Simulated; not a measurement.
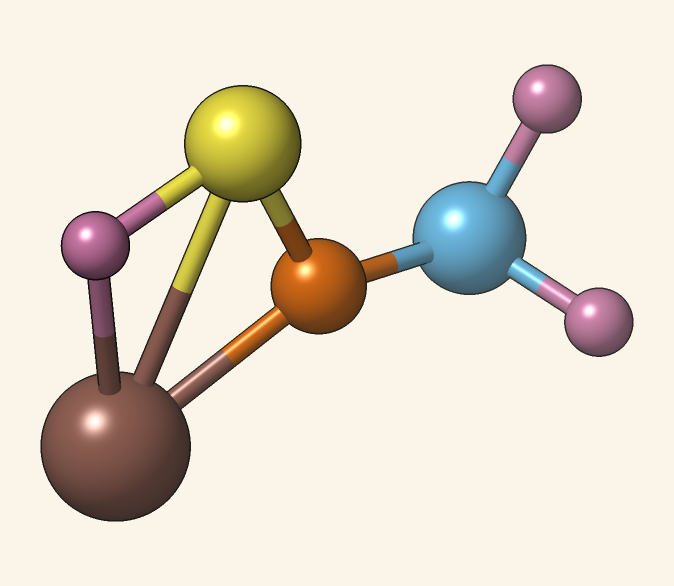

Figure made from data computed with an electronic-structure code.

A ball-and-stick model of a molecule. Every bond is drawn as one stick, whatever its order. Colours: sodium brown, carbon orange, silicon yellow, sulfur blue, hydrogen pink.

Describe the molecule.

Formula CH₃NaSSi. The point group is C1. Coordination, clear cases only: 1 S trigonal pyramidal.

The run behind this (7 atoms in its input) took 6.5 s of wall time on 2 threads of AMD EPYC 9R45. The host was shared, so the time is rough. The program was a development build.
